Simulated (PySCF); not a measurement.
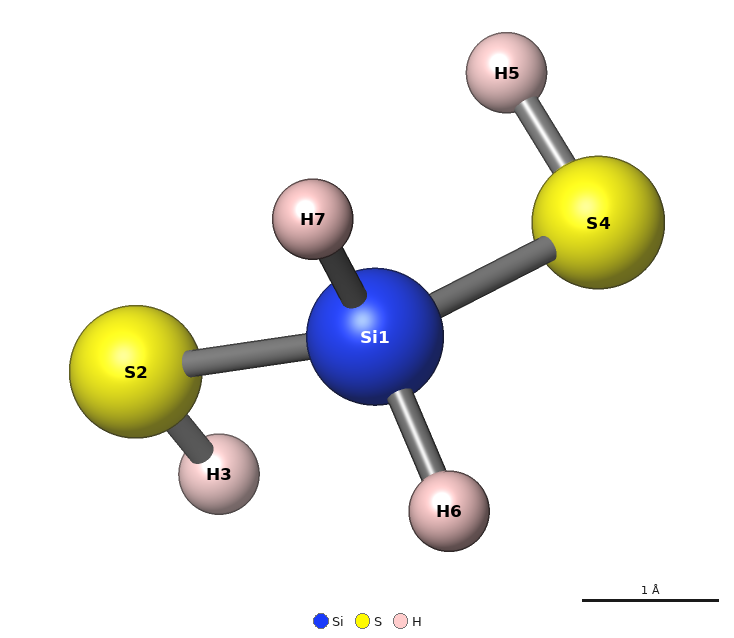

Atoms carry their numbers in the input. Computed geometry: PBE0-D3(BJ)/def2-SVP optimisation. No frequency run is at hand to confirm it as a minimum.

Give these bond angles: S2–Si1–S4, S2–Si1–H6, H6–Si1–H7, Si1–S2–H3.

```csv
angle,degrees
S2–Si1–S4,113.4
S2–Si1–H6,113.0
H6–Si1–H7,110.7
Si1–S2–H3,94.6
```

Time and hardware: the PBE0-D3(BJ)/def2-SVP geometry optimisation behind this (7 atoms in its input) took 9.2 s on one thread (processor not recorded).
